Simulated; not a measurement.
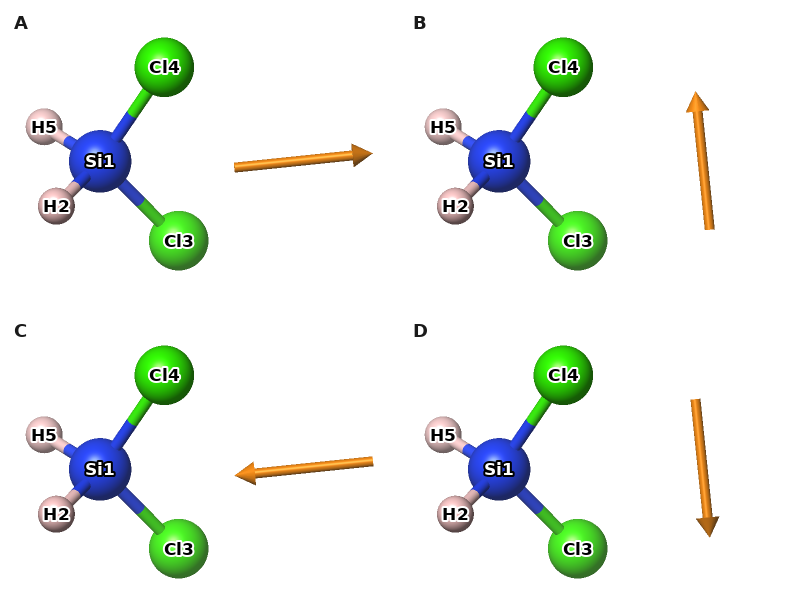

The same molecule four times, each with an arrow. Computed geometry: PBE0-D4/def2-TZVP optimisation. Properties computed with RKS PBE0-D4/def2-TZVP.

Question: Which arrow points along the dipole moment, from the negative to the positive end?

Answer: C. The dipole moment is 1.15 D; it points from the side of Cl3, Cl4 to the side of H2, H5 (the outermost atoms at the two ends).

A run of the PBE0-D4/def2-TZVP relaxation behind this (5 atoms in its input) needed 3.3 s on 8 threads of Arm Neoverse V2. The host was shared with other jobs. The program was a development build.
